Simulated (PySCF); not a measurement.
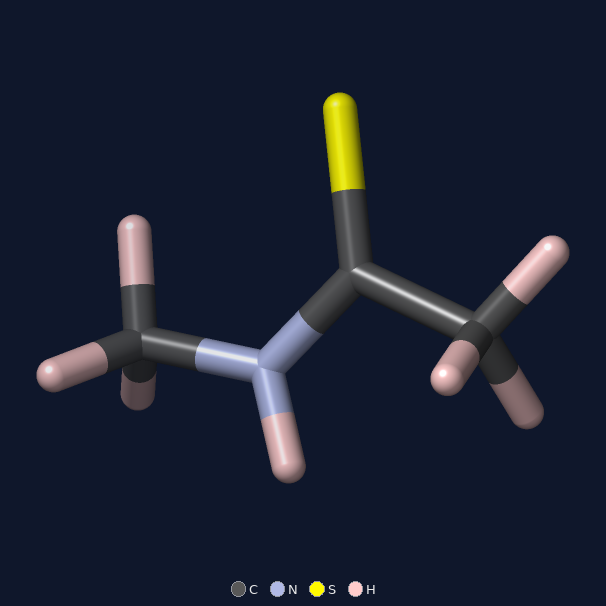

A stick model of a molecule. Every bond is drawn as one stick, whatever its order.

The geometry was computed by an optimisation with PBE0-D3(BJ)/def2-SVP. No frequency run is at hand to confirm it as a minimum.

Question: What is the molecular formula?

Answer: C₃H₇NS, 12 atoms: 3 carbon, 7 hydrogen, 1 nitrogen and 1 sulfur.

Question: How many bonds of each kind are drawn?

Answer: 6 C–H, 2 C–N, 1 C–C, 1 C–S, 1 N–H.

Question: What is its SMILES?

Answer: CNC(C)=S

The PBE0-D3(BJ)/def2-SVP geometry optimisation behind this (12 atoms in its input) took 28 s on one thread (processor not recorded).
